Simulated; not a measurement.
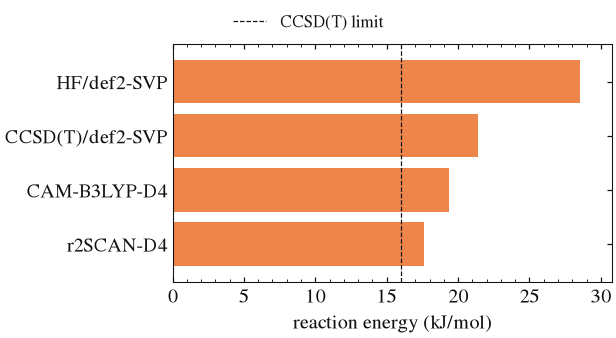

Electronic reaction energy of GeHSClF₂ ([F][Ge]([F])([SH])[Cl]) + H₂S (S) → GeH₂S₂F₂ ([F][Ge]([F])([SH])[SH]) + HCl (Cl) (SMILES in brackets) at several levels (functionals in def2-TZVPP unless a basis is named), isolated molecules at PBE0-D4 triple-zeta geometries, minima by their frequencies, no zero-point or thermal terms. The line is frozen-core CCSD(T) at the basis limit (MP2 extrapolated from triple and quadruple zeta, plus CCSD(T) less MP2 in a smaller set). The distance of HF/def2-SVP and CCSD(T)/def2-SVP to the limit includes basis error.

Which level comes closest to the line (CCSD(T) limit), and which misses most?

Answer. Closest r2SCAN-D4 (17.6 kJ/mol), against 16.0 kJ/mol; farthest HF/def2-SVP (28.5 kJ/mol).

Give the values.

Answer.
```csv
level,kJ/mol,less CCSD(T) limit
HF/def2-SVP,28.5,12.5
CCSD(T)/def2-SVP,21.4,5.4
CAM-B3LYP-D4,19.4,3.4
r2SCAN-D4,17.6,1.6
CCSD(T) limit,16.0,0.0
```

Note: no scalar relativity up to krypton; outer-core shells are correlated without core-valence functions, which makes the correlated values less sure.
